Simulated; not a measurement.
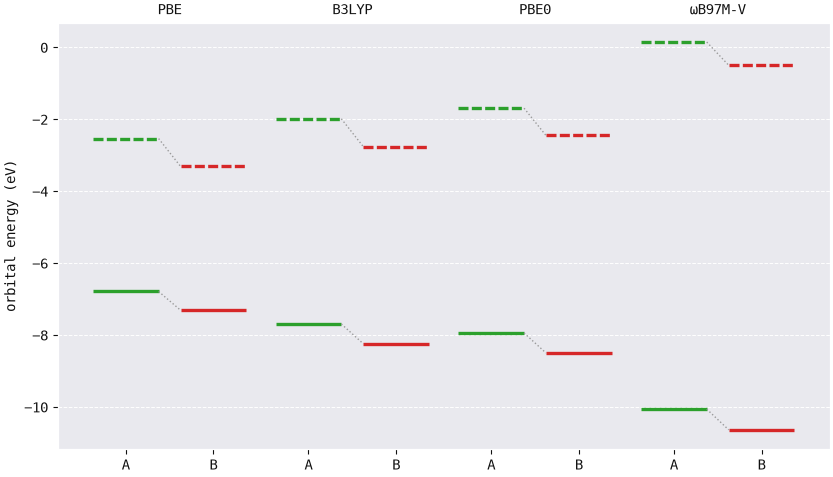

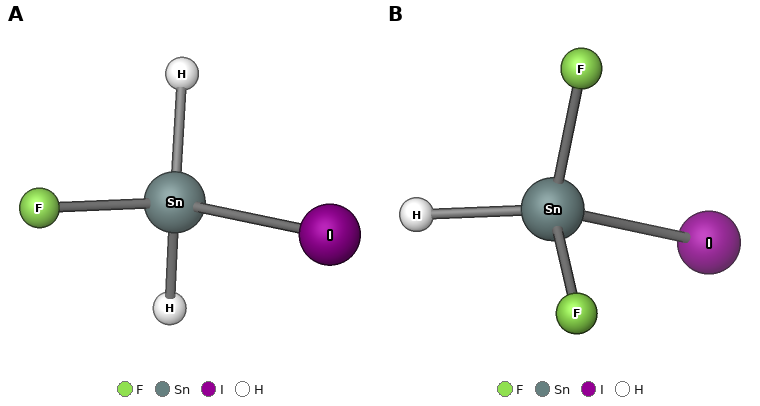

One change: A, SnH₂IF (SMILES [F][SnH2][I]), becomes B, SnHIF₂ (SMILES [F][SnH]([F])[I]). H on Sn is replaced by F. HOMO (solid) and LUMO (dashed) computed in def2-TZVPP at PBE0-D4/def2-TZVP geometries, both minima by their frequencies, gas phase. Empty levels above zero depend strongly on the basis.

Q: What does the change do to HOMO and LUMO?

A: PBE: the HOMO falls by 0.52 eV, the LUMO falls by 0.77 eV, and the separation goes from 4.25 to 4.00 eV. B3LYP: the HOMO falls by 0.55 eV, the LUMO falls by 0.77 eV, and the separation goes from 5.71 to 5.48 eV. PBE0: the HOMO falls by 0.56 eV, the LUMO falls by 0.76 eV, and the separation goes from 6.25 to 6.05 eV. ωB97M-V: the HOMO falls by 0.58 eV, the LUMO falls by 0.65 eV, and the separation goes from 10.21 to 10.14 eV.

Q: Do the functionals agree on the effect?

A: They agree on the direction for both levels; the HOMO shift lies between −0.58 and −0.52 eV and the LUMO shift between −0.77 and −0.65 eV, while the separations themselves differ by up to 6.1 eV between functionals.

Note: core potentials past krypton; spin-orbit coupling is left out, and with Sn and I it can shift these values.
